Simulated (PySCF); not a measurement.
## C6H11NSi: NMR shielding calculation

C6H11NSi, computed with GIAO B97-2/pcSseg-1 NMR shielding, non-relativistic, IEF-PCM acetone (PySCF 2.14.0).

The geometry comes from this level: GFN2-xTB. It belongs to a series of runs on one base structure; here: solvent acetone; B97-2/pcSseg-1; conv 1e-06; guess atom. Figures and captions count atoms from 1; the log counts them from 0 in places.

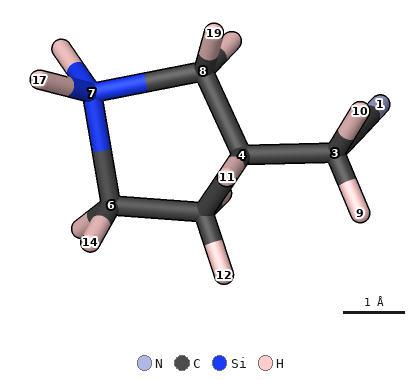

Fig. 1: The structure as given in the input (stick view, seen at a tilt; atoms are numbered from 1 in the order of the input). Bond lengths as drawn: C–C 1.44 to 1.54 Å, C–H 1.09 to 1.10 Å, C–N 1.14 Å, C–Si 1.91 Å and H–Si 1.46 to 1.47 Å.

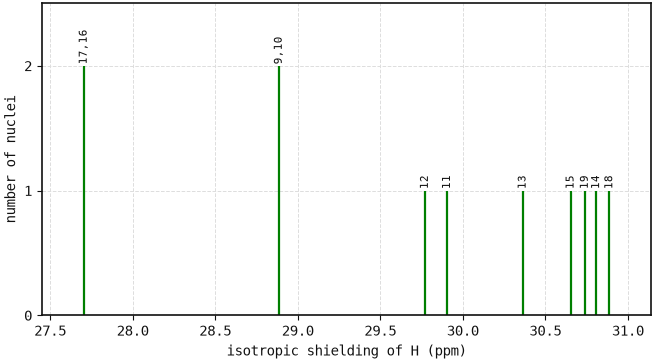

Fig. 2: Isotropic shieldings of the hydrogen nuclei in this fixed geometry, labelled by atom number; shielding grows to the right, so chemical shift grows to the left. The least shielded is H17 (27.7 ppm), the most shielded H18 (30.9 ppm).

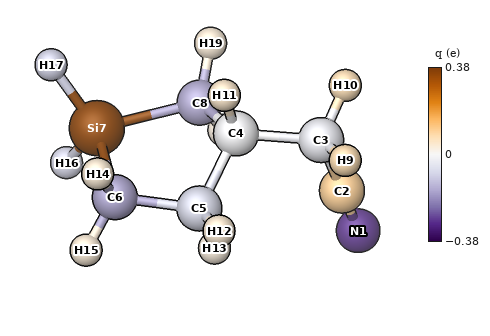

Fig. 3: Hirshfeld charges, as the colour of each atom (ball-and-stick view, seen at a tilt; atoms are numbered from 1 in the order of the input). By element: N −0.29, C −0.16 to +0.11, Si +0.36 and H −0.09 to +0.08 e.

The input that produced these results follows, with the program's output.

### The input
```
{"job": {"kind": "nmr", "xc": "B97-2", "basis": "pcSseg-1", "solvent": "acetone", "pop": true, "scf": {"conv": 1e-06, "guess": "atom"}}, "charge": 0, "multiplicity": 1}
N      3.129272     1.335107    -0.100446
C      2.535855     0.396693    -0.374472
C      1.781384    -0.781249    -0.714294
C      0.304215    -0.645199    -0.309525
C     -0.374815     0.540990    -0.996800
C     -1.799710     0.652093    -0.450399
Si    -1.638918     0.223322     1.401836
C      0.128164    -0.465722     1.201482
H      1.864541    -0.940396    -1.794105
H      2.233321    -1.636595    -0.202725
H     -0.209659    -1.563458    -0.617625
H     -0.370715     0.422249    -2.083652
H      0.181399     1.450862    -0.757886
H     -2.443707    -0.065416    -0.960930
H     -2.211576     1.639581    -0.648470
H     -1.698217     1.391693     2.279351
H     -2.596103    -0.802336     1.826736
H      0.861018     0.256984     1.564823
H      0.314448    -1.399953     1.729639
```

The first line tells a small driver script what to run in PySCF; the rest is the geometry in Å.

Run as:
```bash
OMP_NUM_THREADS=1 python <driver script> task.json out
```

### Output
```
final grid: 149264 points
cycle   1  E = -578.9014949411  dE =  2.413e+00  |g| = 1.354e+00  |ddm| = 4.138e+00
cycle   2  E = -578.5915769871  dE =  3.099e-01  |g| = 1.696e+00  |ddm| = 2.903e+00
cycle   3  E = -579.3517166344  dE = -7.601e-01  |g| = 2.618e-01  |ddm| = 1.964e+00
cycle   4  E = -579.3635227913  dE = -1.181e-02  |g| = 1.390e-01  |ddm| = 2.481e-01
cycle   5  E = -579.3674889948  dE = -3.966e-03  |g| = 4.291e-02  |ddm| = 1.213e-01
cycle   6  E = -579.3678953617  dE = -4.064e-04  |g| = 6.834e-03  |ddm| = 3.861e-02
cycle   7  E = -579.3679056559  dE = -1.029e-05  |g| = 1.583e-03  |ddm| = 6.147e-03
cycle   8  E = -579.3679062121  dE = -5.562e-07  |g| = 3.726e-04  |ddm| = 1.627e-03
converged SCF energy = -579.3679062121

GIAO shielding tensors (ppm)
atom      isotropic    diamagn.    paramagn.     s11        s22        s33       span
  0 N       -7.085     342.764    -349.849   -171.859   -157.873    308.478    480.337
  1 C       59.980     261.221    -201.241    -56.758    -52.436    289.134    345.892
  2 C      162.045     248.966     -86.921    142.571    164.170    179.394     36.824
  3 C      145.380     250.632    -105.252    125.201    149.280    161.659     36.458
  4 C      149.896     251.290    -101.395    124.983    155.208    169.495     44.512
  5 C      176.236     251.850     -75.614    158.483    172.043    198.181     39.699
  6 Si     383.219     880.567    -497.348    329.704    388.493    431.459    101.754
  7 C      170.751     253.550     -82.799    151.676    164.500    196.077     44.401
  8 H       28.882      27.994       0.888     23.833     26.961     35.851     12.017
  9 H       28.889      27.870       1.019     24.102     26.965     35.601     11.499
 10 H       29.904      33.894      -3.990     26.215     28.062     35.436      9.222
 11 H       29.771      32.596      -2.826     24.043     28.881     36.388     12.345
 12 H       30.363      34.781      -4.419     25.278     30.479     35.331     10.054
 13 H       30.808      30.854      -0.047     25.826     27.878     38.719     12.893
 14 H       30.653      30.089       0.564     25.685     27.625     38.649     12.964
 15 H       27.720      29.654      -1.934     24.483     24.990     33.686      9.203
 16 H       27.688      29.441      -1.753     24.284     24.920     33.860      9.576
 17 H       30.888      33.894      -3.006     25.675     30.408     36.581     10.906
 18 H       30.740      31.798      -1.059     25.894     27.991     38.334     12.440
```

### Key numbers

```csv
quantity,value
outcome,converged
total energy,−579.367906 hartree
HOMO,−7.90 eV
LUMO,0.64 eV
dipole moment,5.03 D
"isotropic shielding, N",−7.1 ppm
"isotropic shielding, C",60.0 to 176.2 ppm
"isotropic shielding, Si",383.2 ppm
"isotropic shielding, H",27.7 to 30.9 ppm
hardware,"1 CPU thread, shared host"
wall time,36 s
peak memory,1.1 GiB
```

### Remarks

Settings chosen away from the usual ones: solvent acetone; B97-2/pcSseg-1; conv 1e-06; guess atom.

Hardware used: one thread of Arm Neoverse V2. The machine was shared with other jobs.
